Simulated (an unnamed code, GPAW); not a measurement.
# Ballistic transport through methylbenzenedithiol between two Pd chains, from relaxation to T(E), part 2 of 3

How well does methylbenzenedithiol between two Pd chains conduct once its atoms have relaxed, and how much do cheaper levels lose?

GPAW 26.7.0 and the unnamed code; unnamed-code plane waves; relaxation of the junction with the lead ends held; PAW set soft_1 (the session's first sound run).

So far. Step 2 (Relaxation): The relaxation lowered the energy of the cell by 1.39 eV.

## 3. Plane-wave reference (PBE)

Plane waves give the reference curve, free of the bias of atom-centred orbitals.

This step: unnamed-code plane waves; Landauer transmission by layers, zero bias; PAW set soft_1 (unnamed code).

Input file input.yaml:

```yaml
crystal:
  lattice:
    - [16.6150897478, 0.0, 0.0]
    - [0.0, 11.4200692304, 0.0]
    - [0.0, 0.0, 45.4945122341]
  atoms:
    - { symbol: Pd, position: [0.5, 0.5, 0.0274758413] }
    - { symbol: Pd, position: [0.5, 0.5, 0.082427524] }
    - { symbol: Pd, position: [0.5, 0.5, 0.1373792067] }
    - { symbol: Pd, position: [0.5, 0.5, 0.1923308894] }
    - { symbol: Pd, position: [0.5, 0.5, 0.2472825721] }
    - { symbol: Pd, position: [0.5, 0.5, 0.3022342547] }
    - { symbol: Pd, position: [0.5512145801, 0.4574717059, 0.3526566221] }
    - { symbol: Pd, position: [0.4941485593, 0.5041436476, 0.404229599] }
    - { symbol: S, position: [0.5949475129, 0.4422566761, 0.4311510912] }
    - { symbol: C, position: [0.5847211299, 0.4489535962, 0.4690421555] }
    - { symbol: H, position: [0.4631635768, 0.5170820761, 0.4739883458] }
    - { symbol: H, position: [0.7058402992, 0.3808240762, 0.4725806363] }
    - { symbol: C, position: [0.5169339135, 0.4872144943, 0.4855067428] }
    - { symbol: C, position: [0.6534487088, 0.4104037679, 0.4850107707] }
    - { symbol: C, position: [0.5189873431, 0.4864601922, 0.5158722371] }
    - { symbol: C, position: [0.6569634157, 0.4088986366, 0.5153766749] }
    - { symbol: H, position: [0.777576097, 0.340829652, 0.5143013876] }
    - { symbol: H, position: [0.4665624269, 0.5160003505, 0.5282705982] }
    - { symbol: C, position: [0.5878789426, 0.44788244, 0.5317924822] }
    - { symbol: C, position: [0.7320765796, 0.3671581728, 0.5304793753] }
    - { symbol: H, position: [0.7195280998, 0.2921127934, 0.5449262313] }
    - { symbol: H, position: [0.757828876, 0.4360116728, 0.5445315174] }
    - { symbol: S, position: [0.5966326522, 0.4435182823, 0.5697435231] }
    - { symbol: Pd, position: [0.4937081147, 0.5057125391, 0.595664905] }
    - { symbol: Pd, position: [0.5513328535, 0.4603994763, 0.6472306064] }
    - { symbol: Pd, position: [0.5, 0.5, 0.6977657453] }
    - { symbol: Pd, position: [0.5, 0.5, 0.7527174279] }
    - { symbol: Pd, position: [0.5, 0.5, 0.8076691106] }
    - { symbol: Pd, position: [0.5, 0.5, 0.8626207933] }
    - { symbol: Pd, position: [0.5, 0.5, 0.917572476] }
    - { symbol: Pd, position: [0.5, 0.5, 0.9725241587] }
kpoints:
  mp_grid: { grid: [1, 1, 2] }
hamiltonian:
  xc: pbe
  pseudopotentials: { kind: paw, paw: { folder: soft_1 } }
scf:
  occupations: { method: fermi_dirac, width: 0.1 }
output:
  transmission:
    leads: [[0, 1]]
    e_range: [-2, 2]
    de: 0.025
    kmesh: [1, 1]
    reduced_basis: true
  write_potential: true
  write_density: true
  volumetric_format: npy
```

Launch:

```
$ dft run input.yaml --threads 4 --pin off --max-ram 8192MiB --backend cpu --events-out ev --progress --plain --runs-dir out
```

Numbers of over 12 decimals in the logs are rounded to 6 here.

Log:

```text
Engine: dft, aarch64-unknown-linux-gnu
Pseudopotentials: kind: paw
Pseudopotential: Pd, paw, valence charge 18, recommended cutoff 420 eV (normal), soft_1/Pd.paw
Pseudopotential: S, paw, valence charge 6, recommended cutoff 420 eV (normal), soft_1/S.paw
Pseudopotential: C, paw, valence charge 4, recommended cutoff 420 eV (normal), soft_1/C.paw
Pseudopotential: H, paw, valence charge 1, recommended cutoff 420 eV (normal), soft_1/H.paw
Functional definition: PBE
  parameter kappa = 0.804
  parameter beta = 0.066725
  exchange = pbe_x(kappa = kappa, mu = beta*pi^2/3)
  correlation = pbe_c(beta = beta)
Error: memory limit exceeded: the `transmission` phase of `transmission` needs 11.07 GiB against the run's memory maximum of 8.00 GiB; largest carriers: transmission 9.80 GiB, source scf tables 0.89 GiB, unmodelled-tail allowance 0.36 GiB, source scf state 0.02 GiB; the layers of output.transmission grow with the square of the cell's cross-section: a lower cutoff or a narrower output.transmission.e_range takes less, and so, most of all in a narrow cell, does a wider de; where no e_range is typed, a fill by count is planned with a gap of 40 thermal energies
with nothing else changed it takes a maximum of at least 11.08 GiB, with nothing to spare, and 12.18 GiB leaves up to a tenth: --max-ram 12.18GiB where that set the maximum, else more of the term that did, and with no share typed, where 12.18 GiB is over 0.88 of the host's memory or its container's limit, a share of 0.88 or more that holds the maximum too (--max-ram-frac F), where one does; The budget is ten eleventh [...]
`transmission` follows the SCF: where the deck gives it k-points, a mesh or a band count of its own, those are what to reduce (not on a resume, whose deck is fixed)
```

It took 2.8 s on 4 threads of Arm Neoverse V2, shared host; peak memory 0.59 GiB.

The input was rejected at the start.

The program's message: “Error: memory limit exceeded: the `transmission` phase of `transmission` needs 11.07 GiB against the run's memory maximum of 8.00 GiB; largest carriers: transmission 9.80 GiB, source scf tables 0.89 G …”

## 4. Double-zeta polarised basis

The script solves lead and junction separately, takes H and S in the orbital basis, and joins semi-infinite leads through their self-energies; the dzp basis is the working standard.

This step: GPAW LCAO, PAW setups; Landauer transmission from Green's functions with principal layers (ASE), zero bias (GPAW 26.7.0).

Input file run.py:

```python
import json
import numpy as np
from ase import Atoms
from ase.transport.calculators import TransportCalculator
from gpaw import GPAW, FermiDirac
from gpaw.lcao.tools import get_lcao_hamiltonian
from scipy.linalg import eigh

# The junction with lead layers at both ends, along the third cell vector
device = Atoms(
    ['Pd', 'Pd', 'Pd', 'Pd', 'Pd', 'Pd', 'Pd', 'Pd', 'S', 'C', 'H', 'H', 'C', 'C', 'C', 'C', 'H', 'H', 'C', 'C', 'H', 'H', 'S', 'Pd', 'Pd', 'Pd', 'Pd', 'Pd', 'Pd', 'Pd', 'Pd'],
    positions=[
        [8.30754, 5.71003, 1.25000],
        [8.30754, 5.71003, 3.75000],
        [8.30754, 5.71003, 6.25000],
        [8.30754, 5.71003, 8.75000],
        [8.30754, 5.71003, 11.25000],
        [8.30754, 5.71003, 13.75000],
        [9.15848, 5.22436, 16.04394],
        [8.21032, 5.75736, 18.39023],
        [9.88511, 5.05060, 19.61501],
        [9.71519, 5.12708, 21.33884],
        [7.69550, 5.90511, 21.56387],
        [11.72760, 4.34904, 21.49983],
        [8.58890, 5.56402, 22.08789],
        [10.85711, 4.68684, 22.06533],
        [8.62302, 5.55541, 23.46936],
        [10.91551, 4.66965, 23.44681],
        [12.91950, 3.89230, 23.39789],
        [7.75198, 5.89276, 24.03341],
        [9.76766, 5.11485, 24.19364],
        [12.16352, 4.19297, 24.13390],
        [11.95502, 3.33595, 24.79115],
        [12.59139, 4.97928, 24.77320],
        [9.91311, 5.06501, 25.92020],
        [8.20300, 5.77527, 27.09948],
        [9.16044, 5.25779, 29.44544],
        [8.30754, 5.71003, 31.74451],
        [8.30754, 5.71003, 34.24451],
        [8.30754, 5.71003, 36.74451],
        [8.30754, 5.71003, 39.24451],
        [8.30754, 5.71003, 41.74451],
        [8.30754, 5.71003, 44.24451]],
    cell=[[16.61509, 0.0, 0.0], [0.0, 11.42007, 0.0], [0.0, 0.0, 45.49451]],
    pbc=True)

# One principal layer of the lead: the first 5 atoms of the device
lead = Atoms(
    ['Pd', 'Pd', 'Pd', 'Pd', 'Pd'],
    positions=[
        [8.30754, 5.71003, 1.25000],
        [8.30754, 5.71003, 3.75000],
        [8.30754, 5.71003, 6.25000],
        [8.30754, 5.71003, 8.75000],
        [8.30754, 5.71003, 11.25000]],
    cell=[[16.61509, 0.0, 0.0], [0.0, 11.42007, 0.0], [0.0, 0.0, 12.5]],
    pbc=True)

settings = dict(mode='lcao', basis='dzp', xc='PBE', h=0.2,
                occupations=FermiDirac(0.1), maxiter=250,
                mixer=dict(beta=0.1, nmaxold=8, weight=100.0),
                convergence=dict(density=0.0001))
energies = np.arange(-2, 2 + 1e-9, 0.025)
eta = 0.0001
n1, n2 = 1, 1
# k and -k transmit alike, so half of the mesh across the current serves
mesh = [(i, j) for i in range(n1) for j in range(n2) if (i, j) <= (-i % n1, -j % n2)]
weights = np.array([1 if (i, j) == (-i % n1, -j % n2) else 2 for i, j in mesh]) / (n1 * n2)

# [... helper functions left out ...]
fermi_lead = ground_state(lead, (1, 1, 9), 'lead.txt')
fermi_device = ground_state(device, (1, 1, 2), 'device.txt')
# [... loop over the mesh left out, but for ...]
        # Shift the lead onto the potential of the device's first layer
        shift = ((H[:, 0, 0] - H0[:, 0, 0]) / S0[0, 0]).real.mean()
# [...]
kT = 8.617333e-5 * 300
bias = [0.1, 0.2, 0.5, 1.0, 1.5, 2.0]
# [... integrals and printing left out ...]
```

Launch:

```
$ OMP_NUM_THREADS=1 OPENBLAS_NUM_THREADS=1 python run.py
```

Log:

```text
basis functions: device 579, principal layer 135
Fermi level: lead -4.6202 eV, device -4.3871 eV; lead shifted by -0.0046 eV
largest coupling past the next layer 1.07e-04 eV, largest misfit of the first layer 0.039 eV
  E-E_F (eV)   T (one spin)  [channel counts left out]
    -2.000    4.0813e-03
    -1.975    5.2444e-03
    -1.950    6.8147e-03
    -1.925    9.1840e-03
    -1.900    1.3674e-02
    -1.875    3.0107e-02
    -1.850    7.5633e-02
    -1.825    5.7587e-03
    -1.800    9.7900e-03
    -1.775    1.3644e-02
    -1.750    1.7310e-02
    -1.725    2.0706e-02
    -1.700    2.3567e-02
    -1.675    2.5564e-02
    -1.650    2.6444e-02
    -1.625    2.6064e-02
[...]
1.825    1.1109e-03
     1.850    1.1174e-03
     1.875    1.1232e-03
     1.900    1.1278e-03
     1.925    1.1306e-03
     1.950    1.1306e-03
     1.975    1.1269e-03
     2.000    1.1179e-03
conductance at 300 K: 0.060557 G0 a cell; thermopower -120.5 uV/K
current from the zero-bias T(E) at 0.1 V: 0.53527 uA
current from the zero-bias T(E) at 0.2 V: 1.2653 uA
current from the zero-bias T(E) at 0.5 V: 2.0922 uA
current from the zero-bias T(E) at 1.0 V: 5.1727 uA
current from the zero-bias T(E) at 1.5 V: 7.6397 uA
current from the zero-bias T(E) at 2.0 V: 10.942 uA
```

Numbers from this step:

```yaml
conductance: 0.06056 G₀
largest_coupling_past_the_next_principal_layer: 1.07e-4 eV
largest_misfit_of_the_first_principal_layer: 0.03887 eV
shift_that_aligns_the_lead: -0.004591 eV
basis_functions_of_the_junction: 579
basis_functions_of_a_principal_layer: 135
transmission_at_the_fermi_level_one_spin: 0.03498
```

One spin. The transmission, zone mean by energy, zero at the Fermi level:

```
energy (eV)  transmission, zone mean
     -2.000                  0.00408
     -1.800                  0.00979
     -1.600                   0.0246
     -1.400                  0.00683
     -1.200                  0.00158
     -1.000                   9.2e-4
     -0.825                     1.00
     -0.800                    0.416
     -0.600                    0.127
     -0.400                    0.527
     -0.200                   0.0191
      0.000                   0.0350
      0.100                    0.501
      0.200                  0.00435
      0.400                  0.00258
      0.600                  0.00196
      0.800                  0.00162
      1.000                  0.00138
      1.200                  0.00120
      1.400                  0.00110
      1.600                  0.00107
      1.800                  0.00110
      2.000                  0.00112
```

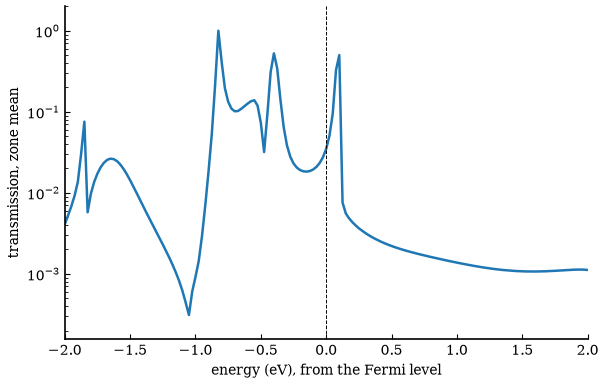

Transmission, zone mean against energy.

Not self-consistent under bias; the bias window is split evenly. The current through one cell, from the zero-bias transmission by bias:

```
bias (V)  current through one cell, from the zero-bias transmission (μA)
   0.100                                                           0.535
   0.200                                                            1.27
   0.500                                                            2.09
   1.000                                                            5.17
   1.500                                                            7.64
   2.000                                                            10.9
```

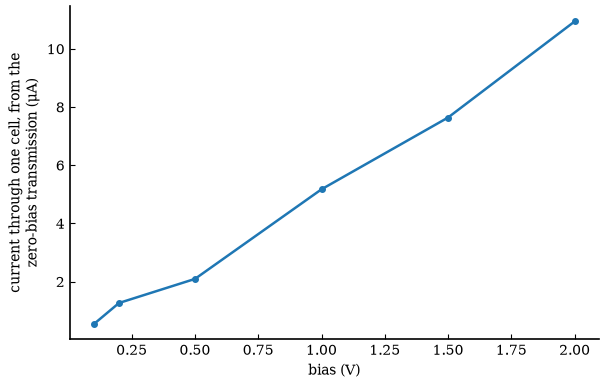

Current through one cell, from the zero-bias transmission, plotted against bias.

The transmission of the three most open eigenchannels by energy, zero at the Fermi level:

```
energy (eV)  channel 1  channel 2  channel 3
    -2.0000    0.00374     3.2e-4     2.2e-5
    -1.7500     0.0172     6.2e-5     1.5e-5
    -1.5000     0.0137     6.6e-4     3.3e-6
    -1.2500    0.00189     4.2e-4     7.4e-7
    -1.0000     6.2e-4     2.4e-4     5.0e-5
    -0.7500     0.0948     0.0385     1.3e-5
    -0.5000     0.0451     0.0279     4.7e-5
    -0.2500     0.0144    0.00846     2.1e-4
     0.0000     0.0284    0.00655     5.1e-5
     0.2500    0.00365    4.7e-10          0
     0.5000    0.00221    4.8e-10          0
     0.7500    0.00169    4.9e-10          0
     1.0000    0.00138    5.0e-10          0
     1.2500    0.00117    5.0e-10          0
     1.5000    0.00108    4.9e-10          0
     1.7500    0.00109    4.7e-10          0
     2.0000    0.00112    4.2e-10          0
```

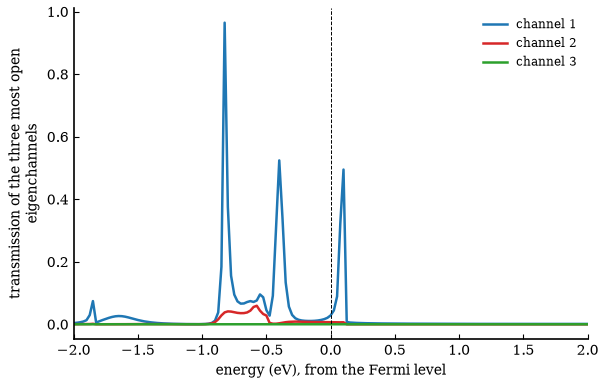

Transmission of the three most open eigenchannels, plotted against energy.

Couplings past the next layer reach 1.1e-4 eV, small enough to drop; the matrix elements of the cell's first layer differ from the bulk lead's by up to 0.039 eV. That layer keeps its own values in the calculation, and only beyond it is the lead taken as perfect. The Fermi levels of lead and junction count from different zeros of potential, one for each periodic cell; with both set to zero, the small remaining shift is what aligns them. By hand: G = 0.06056 × 77.48 μS = 4.69 μS, a resistance of 213 kΩ; at 0.1 V a linear junction would pass 0.469 μA, and the integral over the bias window gives 0.535 μA.

## 5. Single-zeta polarised basis

The second zeta is dropped, the polarisation orbitals stay.

Edit run.py of step 4 so:

```diff
@@ -58,3 +58,3 @@
 
-settings = dict(mode='lcao', basis='dzp', xc='PBE', h=0.2,
+settings = dict(mode='lcao', basis='szp(dzp)', xc='PBE', h=0.2,
                 occupations=FermiDirac(0.1), maxiter=250,
```

Log:

```text
basis functions: device 345, principal layer 75
Fermi level: lead -4.7789 eV, device -4.7191 eV; lead shifted by 0.0009 eV
largest coupling past the next layer 1.09e-04 eV, largest misfit of the first layer 0.032 eV
  E-E_F (eV)   T (one spin)  [channel counts left out]
    -2.000    1.3912e-01
    -1.975    3.7526e-02
    -1.950    6.1245e-03
    -1.925    3.7407e-03
    -1.900    3.8683e-03
    -1.875    4.7059e-03
    -1.850    5.9083e-03
    -1.825    7.3414e-03
    -1.800    8.8757e-03
    -1.775    1.0340e-02
    -1.750    1.1530e-02
    -1.725    1.2266e-02
    -1.700    1.2445e-02
    -1.675    1.2079e-02
    -1.650    1.1274e-02
    -1.625    1.0176e-02
[...]
1.825    9.5857e-04
     1.850    9.6191e-04
     1.875    9.6636e-04
     1.900    9.7197e-04
     1.925    9.7875e-04
     1.950    9.8675e-04
     1.975    9.9599e-04
     2.000    1.0065e-03
conductance at 300 K: 0.032742 G0 a cell; thermopower 21.29 uV/K
current from the zero-bias T(E) at 0.1 V: 0.23741 uA
current from the zero-bias T(E) at 0.2 V: 0.41765 uA
current from the zero-bias T(E) at 0.5 V: 0.83493 uA
current from the zero-bias T(E) at 1.0 V: 3.0551 uA
current from the zero-bias T(E) at 1.5 V: 5.701 uA
current from the zero-bias T(E) at 2.0 V: 9.2177 uA
```

This step gave:

* conductance: 0.03274 G₀
* largest coupling past the next principal layer: 1.09e-4 eV
* largest misfit of the first principal layer: 0.03154 eV
* shift that aligns the lead: 9.14e-4 eV
* basis functions of the junction: 345
* basis functions of a principal layer: 75
* transmission at the Fermi level (one spin): 0.03972

One spin. The transmission, zone mean by energy, zero at the Fermi level:

```
energy (eV)  transmission, zone mean
     -2.000                    0.139
     -1.800                  0.00888
     -1.600                  0.00895
     -1.400                  0.00218
     -1.200                   4.3e-4
     -1.000                  0.00409
     -0.875                    0.929
     -0.800                    0.117
     -0.600                   0.0560
     -0.500                    0.433
     -0.400                   0.0573
     -0.200                   0.0314
      0.000                   0.0397
      0.200                  0.00345
      0.400                  0.00220
      0.600                  0.00177
      0.800                  0.00151
      1.000                  0.00132
      1.200                  0.00116
      1.400                  0.00105
      1.600                   9.7e-4
      1.800                   9.6e-4
      2.000                  0.00101
```

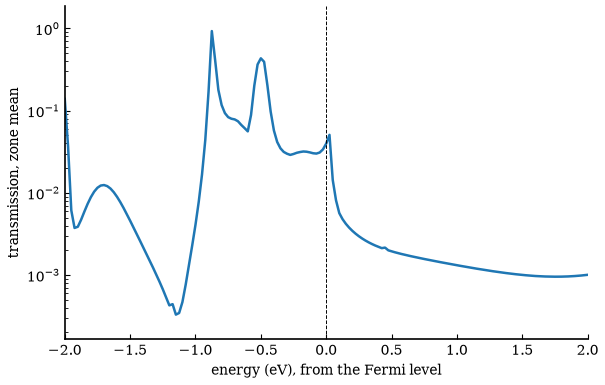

Transmission, zone mean, plotted against energy.

Not self-consistent under bias; the bias window is split evenly. Current through one cell, from the zero-bias transmission against bias:

```
bias (V)  current through one cell, from the zero-bias transmission (μA)
   0.100                                                           0.237
   0.200                                                           0.418
   0.500                                                           0.835
   1.000                                                            3.06
   1.500                                                            5.70
   2.000                                                            9.22
```

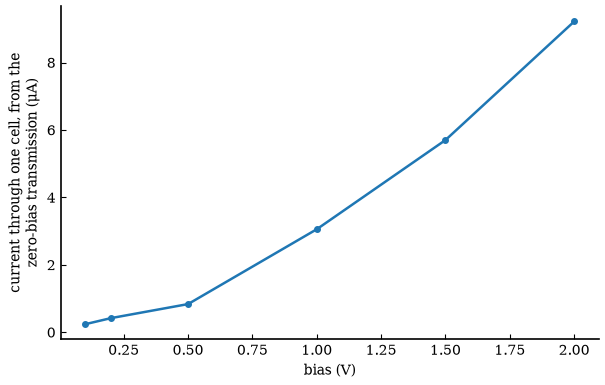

Current through one cell, from the zero-bias transmission against bias.

Table of transmission of the three most open eigenchannels by energy, zero at the Fermi level:

```
energy (eV)  channel 1  channel 2  channel 3
     -2.000      0.138    0.00103     8.4e-5
     -1.800    0.00881     4.8e-5     2.0e-5
     -1.600    0.00878     1.6e-4     6.3e-6
     -1.400    0.00193     2.4e-4     2.4e-6
     -1.200     3.8e-4     4.7e-5     8.0e-9
     -1.000    0.00341     6.7e-4     2.8e-6
     -0.800      0.100     0.0168     7.2e-6
     -0.600     0.0389     0.0171     3.2e-8
     -0.400     0.0401     0.0173     1.0e-7
     -0.200     0.0248    0.00656     3.0e-5
      0.000     0.0281     0.0116     1.6e-5
      0.200    0.00345    5.8e-12          0
      0.400    0.00220    5.3e-12          0
      0.600    0.00177    5.0e-12          0
      0.800    0.00151    4.7e-12          0
      1.000    0.00132    4.4e-12          0
      1.200    0.00116    4.2e-12          0
      1.400    0.00105    4.1e-12          0
      1.600     9.7e-4    3.9e-12          0
      1.800     9.6e-4    3.6e-12          0
      2.000    0.00101    3.1e-12          0
```

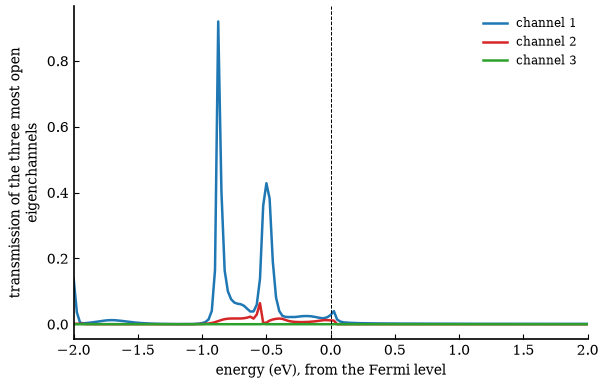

Transmission of the three most open eigenchannels against energy.

The conductance, 0.0327 G₀, lies 46 % below that of the dzp run.

[end of part 2 of 3]

[Logs are printed without paths, hosts, clocks, repeated set-up lines and the standing remarks that a program may print on its own settings, such as how far it seeks lower states.]

[Hosts, paths, dates, database ids (printed as entryN), source tags and the programs' standing remarks are cut or masked in the printed files.]
